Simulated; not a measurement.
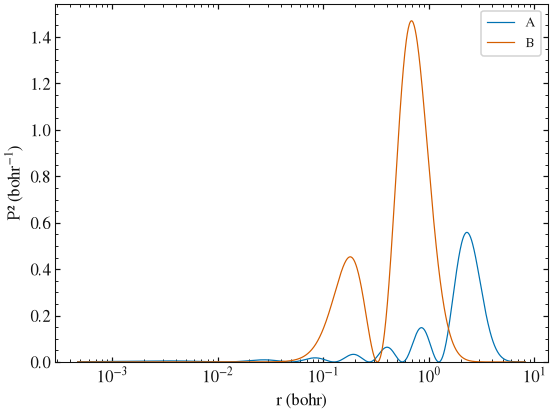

Figure 1. The radial probability densities P² of 5f up and 7s up. A is 7s up; B is 5f up. 5f up: outer maximum at 0.686 bohr, ⟨r⟩ = 0.831 bohr, 1 node, eigenvalue −55.1 eV; 7s up: outer maximum at 2.30 bohr, ⟨r⟩ = 2.56 bohr, 6 nodes, eigenvalue −23.3 eV.

Atomic calculation, with input and output: Bh²⁺

The Bh²⁺ ion in the configuration [Rn] 5f14 6d4 7s1 (6d: 3 up, 1 down, 7s: 0.5 up, 0.5 down). Computed at this level: scalar-relativistic Kohn-Sham, PBE, spin-polarised, spherical densities, finite nucleus (the in-house radial solver).

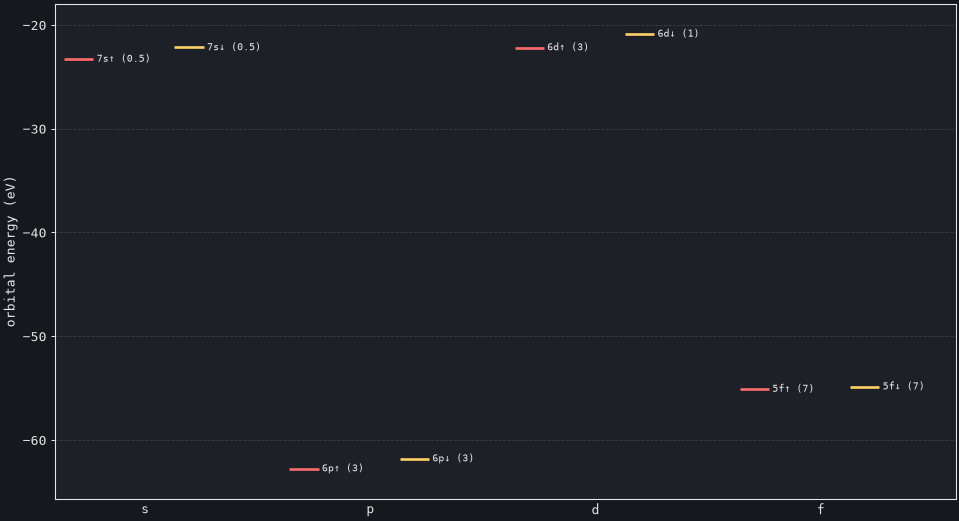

Figure 2. The outer levels are drawn (occupations in brackets, up spins at the left of each column and down spins at the right). The highest occupied level is 6d down at −20.9 eV. The highest 4 occupied levels, from the top down, are 6d down (−20.9 eV), 7s down (−22.2 eV), 6d up (−22.2 eV), 7s up (−23.3 eV). The largest exchange splitting (down less up) among the shells drawn in both spins is that of 6d, 1.31 eV.

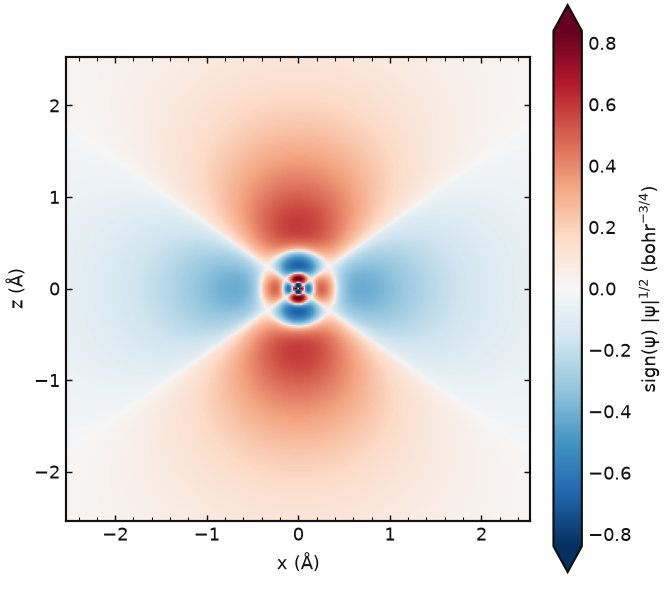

Figure 3. The 6d(z²) orbital of up spin. In the xz plane through the nucleus, the colour gives the signed square root of ψ. (1 bohr = 0.529 Å.) The radial function comes from the spherical calculation and is multiplied by a real spherical harmonic; the overall sign is chosen so that the largest lobe of P(r) is positive; at the scalar-relativistic level it is the large component. It has two nodal cones about z and 3 radial nodes, at r = 0.126, 0.324 and 0.783 bohr. The outermost maximum of P² lies at 1.62 bohr, ⟨r⟩ = 1.96 bohr, 90 % of the charge lies within 2.94 bohr, and the eigenvalue is −22.2 eV, with 3 electrons in the shell for this spin.

These pictures come from the run below.

Input:
```
Z 107
configuration [Rn] 5f14 6d3 6d1 7s0.5 7s0.5
relativity scalar-relativistic
functional pbe,pbe
spin polarised
nucleus finite rms 5.9733 fm
c 137.035999084
```

Energies in input and log are in hartree, lengths in bohr (the nuclear radius in fm).

Log:
```
1s      1   1.0000       -6243.08143824
2s      1   1.0000       -1243.43608143
2p      1   3.0000        -963.92024455
3s      1   1.0000        -329.22635602
3p      1   3.0000        -254.08470735
3d      1   5.0000        -203.85477316
4s      1   1.0000         -91.84508750
4p      1   3.0000         -67.47512797
4d      1   5.0000         -48.33552060
4f      1   7.0000         -29.88626319
5s      1   1.0000         -23.02942609
5p      1   3.0000         -15.04372381
5d      1   5.0000          -8.24852888
5f      1   7.0000          -2.02465230
6s      1   1.0000          -4.27975392
6p      1   3.0000          -2.30635577
6d      1   3.0000          -0.81520388
7s      1   0.5000          -0.85582110
1s      2   1.0000       -6243.08153201
2s      2   1.0000       -1243.43417881
2p      2   3.0000        -963.91851605
3s      2   1.0000        -329.22578660
3p      2   3.0000        -254.08412125
3d      2   5.0000        -203.85353559
4s      2   1.0000         -91.84360532
4p      2   3.0000         -67.47380898
4d      2   5.0000         -48.33392271
4f      2   7.0000         -29.88475793
5s      2   1.0000         -23.02572364
5p      2   3.0000         -15.04061429
5d      2   5.0000          -8.24555959
5f      2   7.0000          -2.01611713
6s      2   1.0000          -4.26196780
6p      2   3.0000          -2.27105380
6d      2   1.0000          -0.76718938
7s      2   0.5000          -0.81486446
Etot -41478.82263545522
Ekin 52901.59814330124
Encl -108686.01119558964
Eh 14930.218168298976
Exc -624.6277514657957
err 1.1033984159184251e-08
it 15
```

Results in brief:

| quantity | value |
| --- | --- |
| outcome | converged |
| total energy | −41478.8226 hartree |
| kinetic energy | 52901.5981 hartree |
| electron–nucleus energy | −108686.0112 hartree |
| Hartree energy | 14930.2182 hartree |
| exchange–correlation energy | −624.627751 hartree |
| radius at density 0.001 e/bohr³ | 4.04 bohr |
| SCF iterations | 15 |
| hardware | 1 CPU thread, shared host |

Cost: the run behind this needed 0.44 s (wall time) on one thread (processor not recorded).
